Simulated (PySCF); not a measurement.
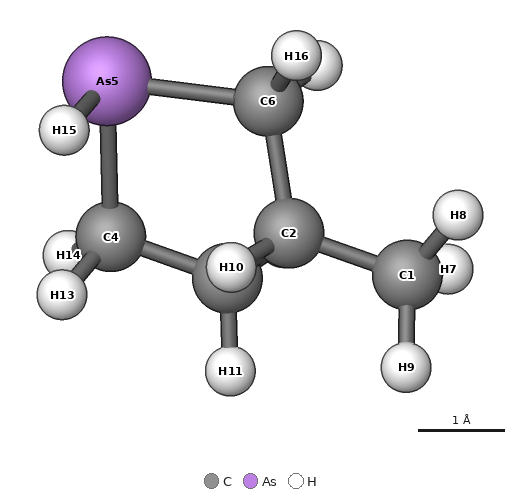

Figure 1. The structure (ball-and-stick view, seen at a tilt; atoms are numbered from 1 in the order of the input).

NMR shielding calculation of C5H11As

- system: C5H11As
- method: GIAO PBE0/pcSseg-1 NMR shielding, non-relativistic, gas phase (PySCF 2.14.0)

The geometry comes from this level: GFN2-xTB, MD frame at 1000 fs, 300 K. It belongs to a series of runs on one base structure; here: MD frame at 1000 fs, 300 K. Figures and captions count atoms from 1; the log counts them from 0 in places.

## The input
```
{"job": {"kind": "nmr", "xc": "PBE0", "basis": "pcSseg-1", "pop": false}, "charge": 0, "multiplicity": 1}
C     -2.778100     0.507400     1.606600
C     -1.601000     1.016500     0.876400
C     -0.643600    -0.161000     0.522400
C      0.525800     0.332900    -0.189900
As     0.946000     2.178600     0.496100
C     -0.701600     2.096200     1.572600
H     -2.524900    -0.198600     2.347300
H     -3.193200     1.347000     2.209000
H     -3.492800     0.039800     0.847100
H     -1.794000     1.417100    -0.142800
H     -1.138500    -0.962200    -0.037200
H     -0.388200    -0.603200     1.564900
H      0.165800     0.483600    -1.266700
H      1.318200    -0.457900    -0.314400
H      0.249500     2.823000    -0.690600
H     -1.195300     3.082700     1.773200
H     -0.417200     1.705400     2.535900
```

The first line tells a small driver script what to run in PySCF; the rest is the geometry in Å.

Run on 1 CPU thread, shared host.

Command:
```bash
OMP_NUM_THREADS=1 python <driver script> task.json out
```

## Output
```
coarse grid: 60424 points
cycle   1  E = -2432.1713557919  dE = -3.253e-01  |g| = 7.737e-01  |ddm| = 3.696e+00
cycle   2  E = -2432.1419847732  dE =  2.937e-02  |g| = 7.132e-01  |ddm| = 9.048e-01
cycle   3  E = -2432.2216030350  dE = -7.962e-02  |g| = 1.571e-01  |ddm| = 6.842e-01
cycle   4  E = -2432.2279252271  dE = -6.322e-03  |g| = 3.769e-02  |ddm| = 1.967e-01
cycle   5  E = -2432.2282278213  dE = -3.026e-04  |g| = 6.934e-03  |ddm| = 3.383e-02
cycle   6  E = -2432.2282397879  dE = -1.197e-05  |g| = 1.552e-03  |ddm| = 9.950e-03
cycle   7  E = -2432.2282403471  dE = -5.591e-07  |g| = 6.496e-04  |ddm| = 2.281e-03
final grid: 128208 points
cycle   8  E = -2432.2281950213  dE = -6.239e-08  |g| = 8.835e-04  |ddm| = 3.597e-03
cycle   9  E = -2432.2281948065  dE =  2.148e-07  |g| = 1.270e-03  |ddm| = 1.998e-03
cycle  10  E = -2432.2281952189  dE = -4.124e-07  |g| = 6.766e-05  |ddm| = 1.214e-03
cycle  11  E = -2432.2281952200  dE = -1.144e-09  |g| = 1.383e-05  |ddm| = 7.142e-05
cycle  12  E = -2432.2281952200  dE = -3.365e-11  |g| = 3.377e-06  |ddm| = 1.906e-05
```

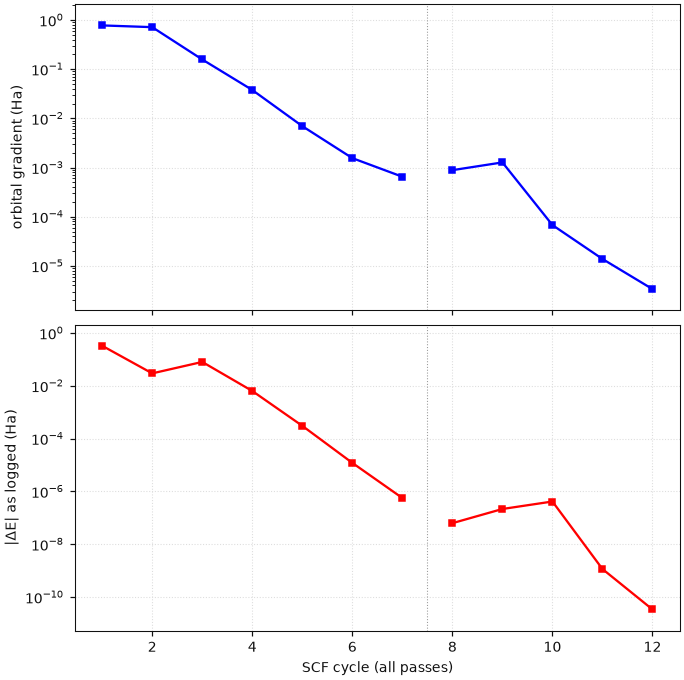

Figure 2. Convergence of the self-consistent field: orbital gradient and size of the energy change against the SCF cycle. The dotted line marks the change from a coarse to the final integration grid. The first 7 cycles use a coarse grid, the final grid takes over at cycle 8, and the field converges after 12 cycles in all.

```
converged SCF energy = -2432.2281952200

GIAO shielding tensors (ppm)
atom      isotropic    diamagn.    paramagn.     s11        s22        s33       span
  0 C      164.721     243.771     -79.051    150.428    153.533    190.201     39.773
  1 C      133.995     253.866    -119.872    108.700    128.461    164.823     56.123
  2 C      134.538     248.778    -114.239    109.841    134.537    159.237     49.396
  3 C      160.917     246.129     -85.212    129.917    163.812    189.022     59.106
  4 As    1475.839    2873.034   -1397.196   1224.617   1588.228   1614.671    390.054
  5 C      151.829     252.163    -100.334    126.172    151.029    178.287     52.115
  6 H       31.352      30.207       1.145     27.398     30.057     36.600      9.202
  7 H       29.505      26.483       3.022     24.009     28.123     36.383     12.375
  8 H       28.612      26.230       2.382     23.549     25.899     36.386     12.837
  9 H       29.494      33.267      -3.772     25.443     28.728     34.311      8.868
 10 H       29.157      32.971      -3.814     24.043     28.591     34.837     10.795
 11 H       29.543      31.856      -2.313     25.539     28.185     34.905      9.366
 12 H       28.327      30.435      -2.107     22.993     26.136     35.852     12.858
 13 H       28.993      29.391      -0.398     23.328     26.605     37.045     13.717
 14 H       27.783      29.573      -1.790     21.975     23.343     38.029     16.054
 15 H       29.324      29.850      -0.527     24.360     26.997     36.614     12.254
 16 H       31.169      32.412      -1.243     26.153     29.699     37.655     11.503
```

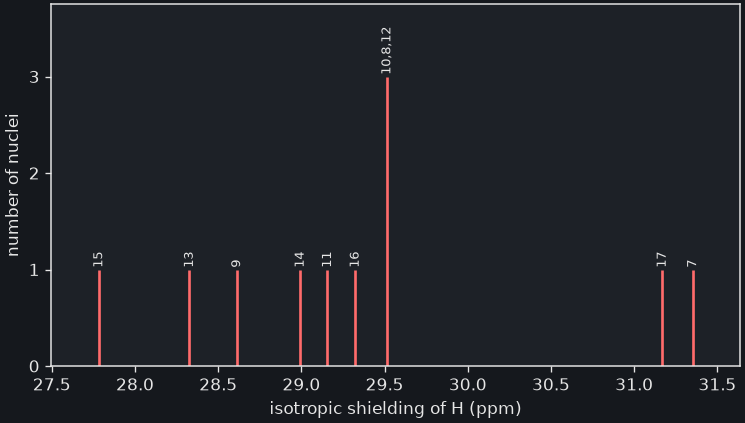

Figure 3. Isotropic shieldings of the hydrogen nuclei in this fixed geometry, labelled by atom number; shielding grows to the right, so chemical shift grows to the left. The least shielded is H15 (27.8 ppm), the most shielded H7 (31.4 ppm).

## Summary

| quantity | value |
| --- | --- |
| outcome | converged |
| total energy | −2432.228195 hartree |
| HOMO | −6.85 eV |
| LUMO | 0.49 eV |
| dipole moment | 1.34 D |
| isotropic shielding, C | 134.0 to 164.7 ppm |
| isotropic shielding, As | 1475.8 ppm |
| isotropic shielding, H | 27.8 to 31.4 ppm |
| wall time | 58 s |
| peak memory | 0.83 GiB |

## Notes

Spin–orbit coupling is left out, which matters for the heavy atoms.

Hardware used: one thread of AMD EPYC. The machine was shared with other jobs.
